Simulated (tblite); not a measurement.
**C5H13BSi: geometry relaxation (part 1 of 2)**

The run: geometry relaxation of C5H13BSi. Method and program: GFN2-xTB geometry optimisation, gas phase (tblite 0.8.0).

It belongs to a series of runs on one base structure; here: H on C replaced by CH3.

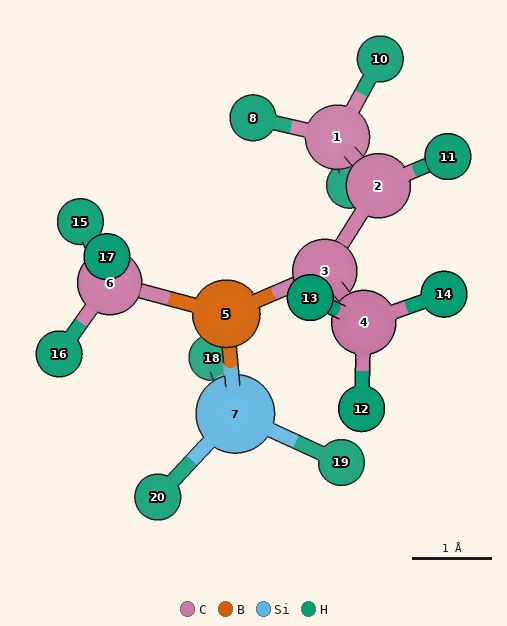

Figure 1. The starting structure (ball-and-stick view, seen at a tilt; atoms are numbered from 1 in the order of the input). Bond lengths as drawn: B–C 1.55 to 1.59 Å, B–Si 1.96 Å, C–C 1.36 to 1.50 Å, C–H 1.09 to 1.14 Å and H–Si 1.47 to 1.48 Å.

**Input file**
```
{"job": {"kind": "relax", "xc": "GFN2-xTB", "basis": "xTB"}, "charge": 0, "multiplicity": 1}
C     -1.134800     1.895900     0.230500
C     -1.641600     0.532200     0.524100
C     -0.770100    -0.476500     0.273800
C     -1.247200    -1.869600     0.556500
B      0.643400    -0.220800    -0.308100
C      0.958300    -0.321300    -1.867100
Si     2.190700     0.182100     0.820100
H     -0.752300     1.996200    -0.799400
H     -0.352600     2.233800     0.914400
H     -2.052400     2.565700     0.288500
H     -2.630100     0.348900     0.939700
H     -0.443300    -2.447300     1.039100
H     -1.515500    -2.333200    -0.422800
H     -2.180000    -1.870500     1.170700
H      1.007800     0.718400    -2.277800
H      1.989300    -0.750800    -1.969500
H      0.222900    -0.947500    -2.379000
H      2.519000     1.619400     0.677100
H      1.897800    -0.160100     2.234500
H      3.285300    -0.684500     0.351500
```

The first line tells a small driver script what to run in tblite; the rest is the geometry in Å.

Command:
```bash
OMP_NUM_THREADS=1 python <driver script> task.json out
```

**Output**
```
step      E/eV     max force
  0    -550.35208    2.472
  1    -550.51294    1.633
  2    -550.58380    0.873
  3    -550.62924    0.549
  4    -550.66377    0.378
  5    -550.68113    0.357
  6    -550.70041    0.342
  7    -550.71664    0.293
  8    -550.72919    0.207
  9    -550.73609    0.174
 10    -550.74078    0.162
 11    -550.74464    0.138
 12    -550.74800    0.147
 13    -550.75076    0.138
 14    -550.75322    0.114
 15    -550.75541    0.107
 16    -550.75719    0.110
 17    -550.75878    0.094
 18    -550.76056    0.108
 19    -550.76273    0.117
 20    -550.76506    0.119
 21    -550.76717    0.124
 22    -550.76898    0.111
 23    -550.77063    0.082
 24    -550.77201    0.110
 25    -550.77299    0.109
 26    -550.77360    0.078
 27    -550.77402    0.044
 28    -550.77435    0.040
 29    -550.77463    0.047
 30    -550.77491    0.057
 31    -550.77529    0.063
 32    -550.77580    0.062
 33    -550.77634    0.046
 34    -550.77680    0.044
 35    -550.77716    0.044
 36    -550.77755    0.053
 37    -550.77802    0.054
 38    -550.77854    0.049
 39    -550.77907    0.052
 40    -550.77964    0.061
 41    -550.78022    0.066
 42    -550.78069    0.052
 43    -550.78098    0.033
 44    -550.78120    0.034
 45    -550.78145    0.042
 46    -550.78177    0.049
 47    -550.78209    0.041
 48    -550.78232    0.030
 49    -550.78247    0.027
 50    -550.78259    0.025
 51    -550.78271    0.027
 52    -550.78280    0.027
 53    -550.78288    0.022
 54    -550.78297    0.022
 55    -550.78309    0.026
 56    -550.78326    0.031
 57    -550.78345    0.035
 58    -550.78363    0.034
 59    -550.78379    0.035
 60    -550.78397    0.035
 61    -550.78416    0.029
 62    -550.78435    0.033
 63    -550.78453    0.035
 64    -550.78469    0.034
 65    -550.78483    0.028
 66    -550.78496    0.026
 67    -550.78506    0.025
 68    -550.78514    0.021
 69    -550.78521    0.021
 70    -550.78529    0.020
 71    -550.78538    0.019
 72    -550.78545    0.020
 73    -550.78550    0.017
 74    -550.78556    0.017
 75    -550.78563    0.017
 76    -550.78569    0.021
 77    -550.78577    0.027
 78    -550.78588    0.028
 79    -550.78602    0.033
 80    -550.78622    0.032
 81    -550.78645    0.032
 82    -550.78667    0.031
 83    -550.78688    0.039
 84    -550.78705    0.033
 85    -550.78722    0.026
 86    -550.78741    0.025
 87    -550.78762    0.037
 88    -550.78784    0.046
 89    -550.78803    0.040
 90    -550.78779    0.090
 91    -550.78844    0.040
 92    -550.78870    0.034
 93    -550.78946    0.046
 94    -550.78998    0.038
 95    -550.79039    0.068
 96    -550.79080    0.049
 97    -550.79135    0.042
 98    -550.79206    0.117
 99    -550.79279    0.056
100    -550.79341    0.041
101    -550.79387    0.115
102    -550.79447    0.049
103    -550.79482    0.039
104    -550.79554    0.114
105    -550.79621    0.036
106    -550.79656    0.033
107    -550.79713    0.041
108    -550.79756    0.044
109    -550.79850    0.062
110    -550.79944    0.077
111    -550.80046    0.096
112    -550.80144    0.086
113    -550.80214    0.173
114    -550.80363    0.110
115    -550.80511    0.129
116    -550.80667    0.208
117    -550.80766    0.140
118    -550.80929    0.089
119    -550.81089    0.134
120    -550.81247    0.080
121    -550.81462    0.096
122    -550.81549    0.099
123    -550.81668    0.080
124    -550.81827    0.095
125    -550.81981    0.058
126    -550.82052    0.098
127    -550.82131    0.060
128    -550.82186    0.046
129    -550.82246    0.052
130    -550.82278    0.048
131    -550.82323    0.044
132    -550.82352    0.034
133    -550.82373    0.034
134    -550.82400    0.037
135    -550.82431    0.046
136    -550.82464    0.047
137    -550.82500    0.039
138    -550.82545    0.044
139    -550.82596    0.063
140    -550.82652    0.052
141    -550.82706    0.074
142    -550.82768    0.058
143    -550.82828    0.056
144    -550.82894    0.050
145    -550.82945    0.051
146    -550.83002    0.053
147    -550.83050    0.080
148    -550.83117    0.075
149    -550.83177    0.064
150    -550.83273    0.057
151    -550.83299    0.038
152    -550.83338    0.061
153    -550.83367    0.062
154    -550.83396    0.042
155    -550.83418    0.026
156    -550.83429    0.025
157    -550.83441    0.023
158    -550.83451    0.023
159    -550.83460    0.019
160    -550.83466    0.016
161    -550.83470    0.014
162    -550.83474    0.013
163    -550.83479    0.015
164    -550.83483    0.018
165    -550.83488    0.018
166    -550.83493    0.017
167    -550.83500    0.021
168    -550.83509    0.023
169    -550.83519    0.024
170    -550.83529    0.023
171    -550.83539    0.025
172    -550.83550    0.028
173    -550.83566    0.035
174    -550.83586    0.034
175    -550.83613    0.040
176    -550.83646    0.045
177    -550.83688    0.056
178    -550.83745    0.059
179    -550.83818    0.069
180    -550.83903    0.086
181    -550.83992    0.079
182    -550.84075    0.079
183    -550.84122    0.082
184    -550.84165    0.067
185    -550.84205    0.048
186    -550.84251    0.034
187    -550.84281    0.051
188    -550.84317    0.045
189    -550.84338    0.027
190    -550.84355    0.027
191    -550.84371    0.031
192    -550.84392    0.037
193    -550.84411    0.032
194    -550.84434    0.025
195    -550.84459    0.032
196    -550.84486    0.029
197    -550.84511    0.032
198    -550.84531    0.029
199    -550.84547    0.029
200    -550.84557    0.027
201    -550.84568    0.040
202    -550.84577    0.025
203    -550.84587    0.023
204    -550.84600    0.023
205    -550.84609    0.025
206    -550.84623    0.024
207    -550.84637    0.021
208    -550.84647    0.016
209    -550.84654    0.013
210    -550.84660    0.016
211    -550.84667    0.017
212    -550.84674    0.020
213    -550.84680    0.015
214    -550.84685    0.015
215    -550.84689    0.017
216    -550.84695    0.021
217    -550.84701    0.029
218    -550.84710    0.025
219    -550.84721    0.023
220    -550.84734    0.025
221    -550.84746    0.024
222    -550.84759    0.026
223    -550.84770    0.026
224    -550.84782    0.024
225    -550.84793    0.032
226    -550.84804    0.026
227    -550.84813    0.029
228    -550.84821    0.018
229    -550.84825    0.016
230    -550.84828    0.010
231    -550.84831    0.012
232    -550.84835    0.013
233    -550.84839    0.015
234    -550.84844    0.018
235    -550.84850    0.019
236    -550.84863    0.033
237    -550.84879    0.043
238    -550.84898    0.044
239    -550.84920    0.040
240    -550.84945    0.039
241    -550.84962    0.078
242    -550.84997    0.038
243    -550.85031    0.032
244    -550.85072    0.057
245    -550.85109    0.058
246    -550.85144    0.047
247    -550.85168    0.041
248    -550.85128    0.115
249    -550.85191    0.027
250    -550.85199    0.023
251    -550.85215    0.024
252    -550.85219    0.017
253    -550.85227    0.015
254    -550.85230    0.014
255    -550.85233    0.014
256    -550.85234    0.010
```

**Trajectory as extended XYZ (Å, eV, eV/Å), 11 of the 257 frames kept, from step=0 to step=256**
```
20
Properties=species:S:1:pos:R:3:forces:R:3 step=0 energy=-550.35208
C    -1.1348    1.8959    0.2305   -1.8660   1.5690  -0.4080
C    -1.6416    0.5322    0.5241    1.7190  -1.2500  -0.3280
C    -0.7701   -0.4765    0.2738   -1.5000   0.6340   0.4330
C    -1.2472   -1.8696    0.5565   -0.3760  -0.6110  -0.3640
B     0.6434   -0.2208   -0.3081    0.0020  -0.0720  -0.3040
C     0.9583   -0.3213   -1.8671    0.5950   0.1020   0.5250
Si    2.1907    0.1821    0.8201   -0.4400  -0.0310   0.2270
H    -0.7523    1.9962   -0.7994   -0.1020  -0.1790   0.4330
H    -0.3526    2.2338    0.9144   -0.2720  -0.0590  -0.0010
H    -2.0524    2.5657    0.2885    1.3110  -0.2080   0.0680
H    -2.6301    0.3489    0.9397    0.3310   0.2550  -0.1320
H    -0.4433   -2.4473    1.0391   -0.5110   0.0300  -0.1810
H    -1.5155   -2.3332   -0.4228    0.3090   0.0060   0.6910
H    -2.1800   -1.8705    1.1707    0.8730  -0.0260  -0.3270
H     1.0078    0.7184   -2.2778   -0.1920  -1.0110   0.0640
H     1.9893   -0.7508   -1.9695   -0.9580   0.3100  -0.3220
H     0.2229   -0.9475   -2.3790    0.3340   0.4100  -0.2980
H     2.5190    1.6194    0.6771    0.2150  -0.2330   0.1810
H     1.8978   -0.1601    2.2345    0.3150   0.1920  -0.1440
H     3.2853   -0.6845    0.3515    0.2120   0.1710   0.1880
20
Properties=species:S:1:pos:R:3:forces:R:3 step=26 energy=-550.77360
C    -1.2089    1.9890    0.2351   -0.0080  -0.0040   0.0010
C    -1.5773    0.5561    0.4839   -0.0010   0.0020   0.0000
C    -0.7662   -0.4675    0.2257    0.0140   0.0210   0.0740
C    -1.2200   -1.8795    0.5128    0.0030   0.0190  -0.0150
B     0.6840   -0.3152   -0.3344   -0.0460   0.0070  -0.0190
C     0.9212   -0.4110   -1.8885   -0.0010   0.0010  -0.0120
Si    2.1848    0.1212    0.8647   -0.0320  -0.0030  -0.0170
H    -0.8078    2.1207   -0.7690    0.0200   0.0000   0.0070
H    -0.4448    2.3140    0.9432    0.0030  -0.0010  -0.0080
H    -2.0737    2.6379    0.3451   -0.0150   0.0030   0.0100
H    -2.5624    0.3840    0.9012    0.0080  -0.0020  -0.0060
H    -0.4461   -2.4370    1.0403   -0.0150   0.0260   0.0020
H    -1.4274   -2.4019   -0.4212    0.0210  -0.0140  -0.0140
H    -2.1273   -1.8756    1.1141    0.0110  -0.0280  -0.0070
H     0.9229    0.6169   -2.2593   -0.0010  -0.0030  -0.0360
H     1.8857   -0.8290   -2.1708    0.0090  -0.0180   0.0050
H     0.1439   -0.9365   -2.4409   -0.0010  -0.0030   0.0090
H     2.5408    1.5468    0.7606    0.0340   0.0080   0.0000
H     1.9517   -0.1069    2.2970   -0.0160  -0.0180   0.0240
H     3.4220   -0.6158    0.5573    0.0120   0.0060   0.0010
20
Properties=species:S:1:pos:R:3:forces:R:3 step=51 energy=-550.78271
C    -1.2259    2.0135    0.2669    0.0040   0.0060   0.0020
C    -1.5837    0.5759    0.5028    0.0050   0.0010   0.0120
C    -0.7610   -0.4308    0.2228    0.0010  -0.0120   0.0010
C    -1.1740   -1.8587    0.4870   -0.0030  -0.0090   0.0040
B     0.6788   -0.2717   -0.3574   -0.0040  -0.0060  -0.0260
C     0.8984   -0.4478   -1.9086    0.0010   0.0000  -0.0080
Si    2.1722    0.1349    0.8607    0.0060  -0.0010   0.0040
H    -0.8114    2.1523   -0.7306    0.0040   0.0030  -0.0060
H    -0.4706    2.3397    0.9837   -0.0030   0.0000   0.0130
H    -2.0953    2.6567    0.3709   -0.0230   0.0020   0.0070
H    -2.5613    0.3856    0.9286   -0.0080   0.0150  -0.0020
H    -0.4182   -2.3678    1.0853   -0.0110   0.0020   0.0020
H    -1.2721   -2.4015   -0.4536    0.0050   0.0000   0.0090
H    -2.1251   -1.8997    1.0143    0.0000   0.0020  -0.0110
H     0.9246    0.5516   -2.3503    0.0080  -0.0100   0.0010
H     1.8465   -0.9145   -2.1728   -0.0070   0.0050   0.0100
H     0.0984   -0.9855   -2.4165    0.0190   0.0060   0.0050
H     2.5964    1.5445    0.8116   -0.0080   0.0010  -0.0130
H     1.8854   -0.1286    2.2799    0.0030   0.0010  -0.0020
H     3.3927   -0.6374    0.5722    0.0120  -0.0060  -0.0020
20
Properties=species:S:1:pos:R:3:forces:R:3 step=77 energy=-550.78577
C    -1.2457    2.0283    0.3081    0.0000   0.0040   0.0060
C    -1.5868    0.5834    0.5194    0.0080  -0.0050  -0.0120
C    -0.7670   -0.4175    0.2099    0.0200  -0.0030   0.0050
C    -1.1763   -1.8465    0.4756   -0.0040   0.0010   0.0030
B     0.6730   -0.2731   -0.3753    0.0100   0.0060  -0.0160
C     0.9145   -0.4771   -1.9205   -0.0090   0.0030   0.0020
Si    2.1750    0.1343    0.8337   -0.0040   0.0000  -0.0070
H    -0.7950    2.1858   -0.6706    0.0050   0.0000   0.0060
H    -0.5283    2.3614    1.0599    0.0070   0.0040   0.0080
H    -2.1327    2.6515    0.3874   -0.0060   0.0090  -0.0140
H    -2.5582    0.3836    0.9565    0.0080  -0.0010  -0.0070
H    -0.4705   -2.3198    1.1583    0.0030  -0.0060   0.0010
H    -1.1768   -2.4207   -0.4503   -0.0030  -0.0060  -0.0050
H    -2.1694   -1.8881    0.9168   -0.0190  -0.0190   0.0000
H     0.9742    0.5136   -2.3779    0.0010  -0.0040   0.0050
H     1.8587   -0.9677   -2.1554   -0.0180   0.0040   0.0110
H     0.1162   -1.0063   -2.4392    0.0000   0.0030   0.0090
H     2.6004    1.5422    0.7569   -0.0040   0.0050   0.0040
H     1.8960   -0.1138    2.2569    0.0060   0.0090   0.0020
H     3.3936   -0.6427    0.5468   -0.0020  -0.0030  -0.0010
```

The GFN2-xTB geometry optimisation behind this (20 atoms in its input) needed 1.8 s of wall time on one thread of Arm Neoverse V1, with a peak memory of 0.18 GiB. The host was shared with other jobs, which can slow a run.
